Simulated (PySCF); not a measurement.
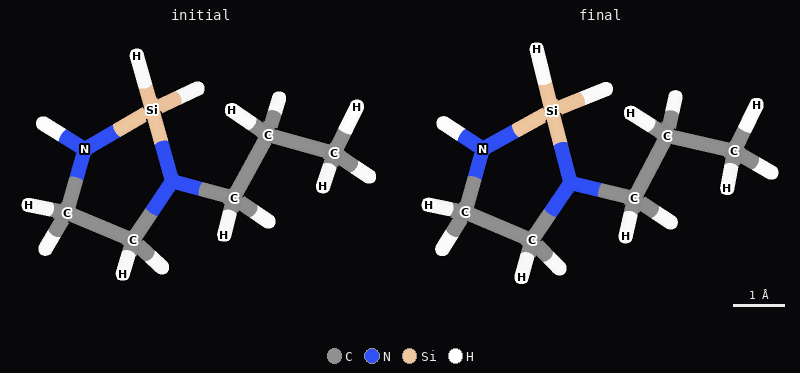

The structure of C₅H₁₄N₂Si before (left) and after (right) a relaxation, at one scale.

A stick model, seen at a tilt.

The start comes from GFN2-xTB. Its atoms were then displaced at random by about 0.01 Å.

These are results of PBE0-D3(BJ)/def2-SVP geometry optimisation, gas phase (PySCF 2.14.0, density-fitted response routines), not measurements. 

### What changed between the two?

The largest moves after the best rigid fit, 0.18 Å, are those of H atoms. Largest moves by element: H 0.18 Å, C 0.06 Å, N 0.05 Å, Si 0.03 Å. Among the contacts that change: C–N 1.388 → 1.439 Å, C–H 1.055 → 1.102 Å, H–Si 1.461 → 1.502 Å, C–C 1.552 → 1.519 Å. Among the angles between lasting bonds that change: N–Si–H 105.3° → 112.9°, H–Si–H 113.3° → 105.8°, N–Si–H 107.0° → 113.3°. The energy falls by 30.6 kJ/mol in 10 geometry steps.

The PBE0-D3(BJ)/def2-SVP geometry optimisation behind this (22 atoms in its input) took 94 s on one thread of AMD EPYC 9R45, with a peak memory of 0.79 GiB. The host was shared with other jobs, which can slow a run.
